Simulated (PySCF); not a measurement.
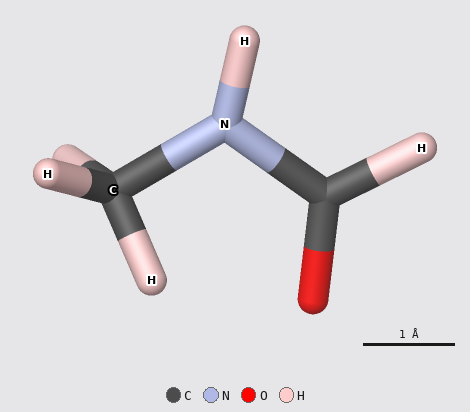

The input geometry (stick view, seen at a tilt).

**C₂H₅NO: NMR shielding calculation**

C₂H₅NO (N-methylformamide), computed with GIAO PBE0/pcSseg-1 NMR shielding, non-relativistic, gas phase (PySCF 2.14.0).

The geometry comes from this level: GFN2-xTB, MD frame at 9900 fs, 600 K. Figures and captions count atoms from 1; the log counts them from 0 in places.

### Input file
```
{"job": {"kind": "nmr", "xc": "PBE0", "basis": "pcSseg-1", "pop": false}, "charge": 0, "multiplicity": 1}
C     -6.398203    11.524862     8.222634
N     -5.086400    11.155070     7.686105
C     -5.070087    11.325291     6.287560
O     -6.073520    11.573338     5.682549
H     -6.957623    11.289532     7.317622
H     -6.679073    10.835477     9.024953
H     -6.397764    12.477524     8.677013
H     -4.218159    10.922823     8.094278
H     -4.026031    11.046390     5.766457
```

The first line tells a small driver script what to run in PySCF; the rest is the geometry in Å.

Launch command:
```bash
OMP_NUM_THREADS=1 python <driver script> task.json out
```

### Log
```
coarse grid: 7424 points
cycle   1  E = -208.7628978197  dE =  5.550e-01  |g| = 7.857e-01  |ddm| = 2.489e+00
cycle   2  E = -208.2906616063  dE =  4.722e-01  |g| = 1.727e+00  |ddm| = 1.935e+00
cycle   3  E = -208.8798378604  dE = -5.892e-01  |g| = 1.478e-01  |ddm| = 1.506e+00
cycle   4  E = -208.8829318313  dE = -3.094e-03  |g| = 9.435e-02  |ddm| = 1.574e-01
cycle   5  E = -208.8847311777  dE = -1.799e-03  |g| = 1.561e-02  |ddm| = 6.000e-02
cycle   6  E = -208.8847826532  dE = -5.148e-05  |g| = 4.699e-03  |ddm| = 1.215e-02
cycle   7  E = -208.8847873539  dE = -4.701e-06  |g| = 8.542e-04  |ddm| = 3.621e-03
final grid: 71480 points
cycle   8  E = -208.9169477644  dE = -3.187e-06  |g| = 1.245e-02  |ddm| = 1.677e-02
cycle   9  E = -208.9168618667  dE =  8.590e-05  |g| = 2.469e-02  |ddm| = 2.263e-02
cycle  10  E = -208.9169768245  dE = -1.150e-04  |g| = 1.873e-03  |ddm| = 1.613e-02
cycle  11  E = -208.9169776035  dE = -7.791e-07  |g| = 1.317e-04  |ddm| = 1.260e-03
cycle  12  E = -208.9169776064  dE = -2.885e-09  |g| = 7.427e-05  |ddm| = 1.349e-04
cycle  13  E = -208.9169776074  dE = -9.523e-10  |g| = 2.482e-05  |ddm| = 5.984e-05
```

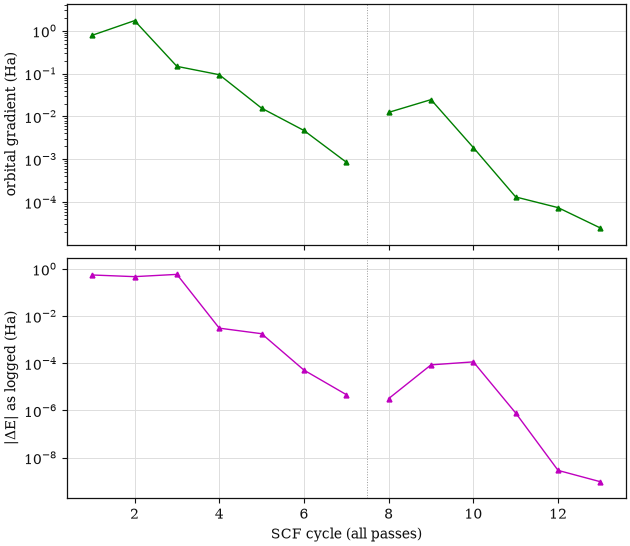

Convergence of the self-consistent field: orbital gradient and size of the energy change against the SCF cycle. The dotted line marks the change from a coarse to the final integration grid. The first 7 cycles use a coarse grid, the final grid takes over at cycle 8, and the field converges after 13 cycles in all.

```
converged SCF energy = -208.9169776074

GIAO shielding tensors (ppm)
atom      isotropic    diamagn.    paramagn.     s11        s22        s33       span
  0 C      163.256     241.917     -78.660    131.592    173.279    184.898     53.306
  1 N      126.861     340.416    -213.554    -16.196    154.001    242.780    258.976
  2 C       16.487     279.321    -262.834    -77.042     46.065     80.437    157.479
  3 O     -103.594     381.012    -484.605   -415.326   -220.870    325.415    740.742
  4 H       24.821      19.826       4.995     19.035     26.293     29.135     10.100
  5 H       29.446      27.184       2.262     24.594     27.903     35.842     11.248
  6 H       29.998      10.276      19.722     24.661     28.052     37.282     12.621
  7 H       26.908      44.074     -17.166     23.569     26.571     30.584      7.015
  8 H       21.993      48.138     -26.145     18.831     20.979     26.167      7.335
```

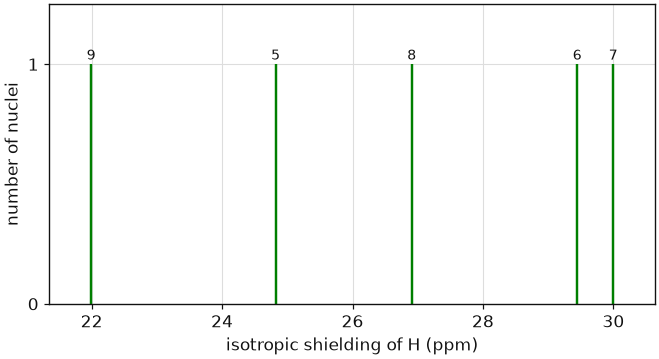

Isotropic shieldings of the hydrogen nuclei in this fixed geometry, labelled by atom number; shielding grows to the right, so chemical shift grows to the left. The least shielded is H9 (22.0 ppm), the most shielded H7 (30.0 ppm).

### Key numbers

```csv
quantity,value
outcome,converged
total energy,−208.916978 hartree
HOMO,−7.41 eV
LUMO,0.54 eV
dipole moment,3.35 D
"isotropic shielding, C",16.5 to 163.3 ppm
"isotropic shielding, N",126.9 ppm
"isotropic shielding, O",−103.6 ppm
"isotropic shielding, H",22.0 to 30.0 ppm
hardware,"1 CPU thread, shared host"
wall time,3 s
peak memory,0.45 GiB
```

Hardware: one thread of Arm Neoverse V2. The machine was shared with other jobs.
